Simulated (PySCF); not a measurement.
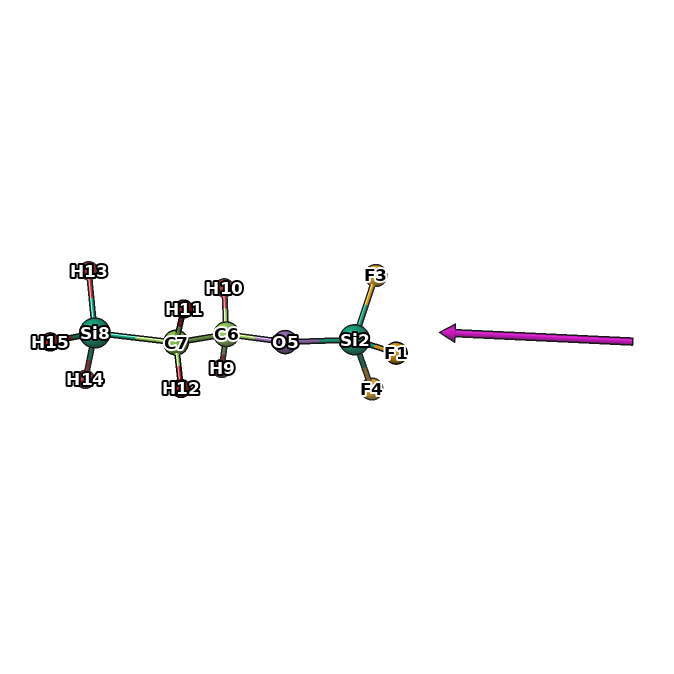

The arrow beside the molecule shows the direction of the dipole moment, from the negative to the positive end (its length means nothing). Computed geometry: GFN2-xTB optimisation. No frequency run is at hand to confirm it as a minimum. Method: PBE0/pcSseg-1, gas phase (PySCF 2.14.0).

Q: Estimate the dipole moment.

A: 3.06 D; it points from the side of F1 to the side of H15 (the outermost atoms at the two ends).

The geometry is semi-empirical. Around Si such bond lengths and angles can be off by a tenth of an ångström or more and by several degrees, and values that hang on the shape move with them.

The PBE0/pcSseg-1 NMR shielding run behind this (15 atoms in its input) took 53 s on one thread of Arm Neoverse N1, with a peak memory of 0.82 GiB. The host was shared with other jobs, which can slow a run.
